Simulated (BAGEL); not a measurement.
# SiN2H4F (SMILES N[Si](N)F): UHF/6-31G(d) (density fitting with qzvpp-jkfit, spherical functions)

What is the vertical electron affinity of SiN2H4F at UHF/6-31G* (density fitting with qzvpp-jkfit, spherical functions)? 

The calculation is run with BAGEL 1.2.2.

### 1 The molecule

SiN2H4F has 8 atoms, charge 0, and is taken as a doublet. As SMILES, `N[Si](N)F`. The shape is that of a PBE0-D4/def2-TZVP optimisation. This is one conformer, not always the lowest.

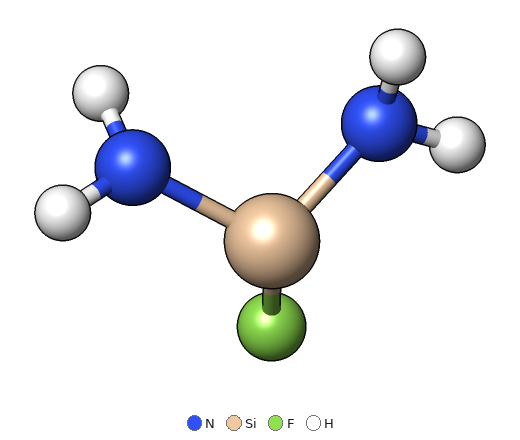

The structure, seen from a chosen angle (nitrogen blue, silicon light orange, fluorine green, hydrogen white).

### 2 The energy at UHF/6-31G(d) (density fitting with qzvpp-jkfit, spherical functions)

The input, job.json:

```json
{ "bagel": [

{
  "title": "molecule",
  "basis": "6-31gs.json",
  "df_basis": "qzvpp-jkfit",
  "angstrom": true,
  "geometry": [
    { "atom": "N", "xyz": [   -0.814900,    1.031500,   -0.359900 ] },
    { "atom": "Si", "xyz": [    0.517200,   -0.020700,   -0.581300 ] },
    { "atom": "N", "xyz": [    0.780300,   -0.793300,    0.910700 ] },
    { "atom": "F", "xyz": [    0.045300,   -0.971200,   -1.794000 ] },
    { "atom": "H", "xyz": [   -1.331700,    1.348900,   -1.165000 ] },
    { "atom": "H", "xyz": [   -0.763800,    1.744700,    0.350200 ] },
    { "atom": "H", "xyz": [    1.648600,   -1.254800,    1.120500 ] },
    { "atom": "H", "xyz": [    0.011100,   -1.142300,    1.463200 ] }
  ]
},
{
  "title": "uhf",
  "charge": 0,
  "nopen": 1
},
{
  "title": "print",
  "file": "orbitals.molden",
  "orbitals": true
}

]}
```

The basis set 6-31G* is read from a file made from the Basis Set Exchange's data (not shown).

Launch:

```bash
$ BAGEL_NUM_THREADS=1 BAGEL job.json > job.out
```

Standard output:

```text
* using 1 threads per process

  ===============================================================
  ===============================================================

  *** Geometry ***

  { "atom" : "N", "xyz" : [     -1.539938,      1.949252,     -0.680112 ] },
  { "atom" : "Si", "xyz" : [      0.977366,     -0.039117,     -1.098498 ] },
  { "atom" : "N", "xyz" : [      1.474553,     -1.499120,      1.720974 ] },
  { "atom" : "F", "xyz" : [      0.085605,     -1.835302,     -3.390169 ] },
  { "atom" : "H", "xyz" : [     -2.516548,      2.549052,     -2.201531 ] },
  { "atom" : "H", "xyz" : [     -1.443373,      3.297005,      0.661782 ] },
  { "atom" : "H", "xyz" : [      3.115402,     -2.371228,      2.117438 ] },
  { "atom" : "H", "xyz" : [      0.020976,     -2.158634,      2.765047 ] },

  Number of auxiliary basis functions:      431

  Since a DF basis is specified, we compute 2- and 3-index integrals:
    o Being stored without compression. Storage requirement is 0.016 GB

  Number of basis functions:       68
  Number of electrons      :       41

    * METHOD: MOLECULE                             0.15

  *** Open-shell HF ***

  === Nuclear Repulsion ===
   175.0785600732

      * DIIS with orbital gradients will be used.

  === UHF iteration (6-31gs.json) ===
      0       -499.32694113          0.05714282           0.07
      1       -499.55687813          0.03288273           0.07
      2       -499.62386174          0.01864653           0.07
      3       -499.65437185          0.00102006           0.07
      4       -499.65484243          0.00031380           0.07
      5       -499.65487968          0.00012269           0.06
      6       -499.65489467          0.00004046           0.07
      7       -499.65489778          0.00001328           0.06
      8       -499.65489829          0.00000569           0.07
      9       -499.65489841          0.00000267           0.07
     10       -499.65489844          0.00000114           0.07
     11       -499.65489844          0.00000048           0.06
     12       -499.65489844          0.00000016           0.06
     13       -499.65489844          0.00000006           0.06
     14       -499.65489844          0.00000003           0.06
     15       -499.65489844          0.00000001           0.06
     16       -499.65489844          0.00000001           0.06
    * SCF iteration converged.

    * S^2 (UHF) is 0.7535

    * Permanent dipole moment:
           (   -0.118623,    -0.439618,    -0.633573) a.u.

    * METHOD: UHF                                  1.21

    * METHOD: PRINT                                0.01

  ===============================================================
```

It took 1.5 s on 1 thread of Arm Neoverse V2, shared host.

### 3 The singlet anion, same level

The input, input.json:

```json
{ "bagel": [

{
  "title": "molecule",
  "basis": "6-31gs.json",
  "df_basis": "qzvpp-jkfit",
  "angstrom": true,
  "geometry": [
    { "atom": "N", "xyz": [      -0.814900,       1.031500,      -0.359900 ] },
    { "atom": "Si", "xyz": [       0.517200,      -0.020700,      -0.581300 ] },
    { "atom": "N", "xyz": [       0.780300,      -0.793300,       0.910700 ] },
    { "atom": "F", "xyz": [       0.045300,      -0.971200,      -1.794000 ] },
    { "atom": "H", "xyz": [      -1.331700,       1.348900,      -1.165000 ] },
    { "atom": "H", "xyz": [      -0.763800,       1.744700,       0.350200 ] },
    { "atom": "H", "xyz": [       1.648600,      -1.254800,       1.120500 ] },
    { "atom": "H", "xyz": [       0.011100,      -1.142300,       1.463200 ] }
  ]
},

{
  "title": "hf",
  "charge": -1
},

{
  "title": "print",
  "file": "orbitals.molden",
  "orbitals": true
}

]}
```

The basis set 6-31G* is read from a file made from the Basis Set Exchange's data (not shown).

Launch:

```bash
$ BAGEL_NUM_THREADS=1 BAGEL input.json > input.out
```

Standard output:

```text
* using 1 threads per process

  ===============================================================
  ===============================================================

  *** Geometry ***

  { "atom" : "N", "xyz" : [     -1.539938,      1.949252,     -0.680112 ] },
  { "atom" : "Si", "xyz" : [      0.977366,     -0.039117,     -1.098498 ] },
  { "atom" : "N", "xyz" : [      1.474553,     -1.499120,      1.720974 ] },
  { "atom" : "F", "xyz" : [      0.085605,     -1.835302,     -3.390169 ] },
  { "atom" : "H", "xyz" : [     -2.516548,      2.549052,     -2.201531 ] },
  { "atom" : "H", "xyz" : [     -1.443373,      3.297005,      0.661782 ] },
  { "atom" : "H", "xyz" : [      3.115402,     -2.371228,      2.117438 ] },
  { "atom" : "H", "xyz" : [      0.020976,     -2.158634,      2.765047 ] },

  Number of auxiliary basis functions:      431

  Since a DF basis is specified, we compute 2- and 3-index integrals:
    o Being stored without compression. Storage requirement is 0.016 GB

  Number of basis functions:       68
  Number of electrons      :       41

    * METHOD: MOLECULE                             0.15

  *** RHF ***

  === Nuclear Repulsion ===
   175.0785600732

      * DIIS with orbital gradients will be used.

  === RHF iteration (6-31gs.json) ===
      0       -499.21356813          0.03094143           0.03
      1       -499.48254524          0.01763488           0.03
      2       -499.59530200          0.00160316           0.03
      3       -499.59776844          0.00035094           0.03
      4       -499.59792443          0.00015246           0.03
      5       -499.59796401          0.00005229           0.03
      6       -499.59796882          0.00001614           0.03
      7       -499.59796933          0.00000397           0.03
      8       -499.59796936          0.00000122           0.03
      9       -499.59796936          0.00000055           0.03
     10       -499.59796936          0.00000020           0.03
     11       -499.59796936          0.00000006           0.03
     12       -499.59796936          0.00000003           0.03
     13       -499.59796936          0.00000001           0.03
    * SCF iteration converged.

    * Permanent dipole moment:
           (    1.372604,     0.316190,    -0.920608) a.u.

    * METHOD: HF                                   0.56

    * METHOD: PRINT                                0.01

  ===============================================================
```

Run time: 0.84 s. Hardware: 1 thread of Arm Neoverse V2, shared host.

### 4 What came out

Level: UHF/6-31G* (density fitting with qzvpp-jkfit, spherical functions).

| quantity | value |
| --- | --- |
| doublet SiN2H4F: total energy | -499.65490 Eh |
| doublet SiN2H4F: dipole moment | 1.98 D |
| doublet SiN2H4F: ⟨S²⟩ | 0.753 |
| singlet anion: total energy | -499.59797 Eh |
| singlet anion: HOMO energy | 0.59 eV |
| singlet anion: LUMO energy | 10.73 eV |
| singlet anion: HOMO–LUMO gap (to an unbound level, set by the basis) | 10.14 eV |
| vertical electron affinity (to the singlet anion) | -1.549 eV |

In words: The anion lies 1.55 eV (36 kcal/mol) above the neutral: the electron isn't bound at this level, and such a value depends on the basis. Without diffuse functions anions come out too high. Hartree–Fock misses the correlation that binds many anions. The HOMO (singlet anion) lies at positive energy, 0.59 eV: the electron is unbound at this level or held by a compact basis; values depend on the basis.
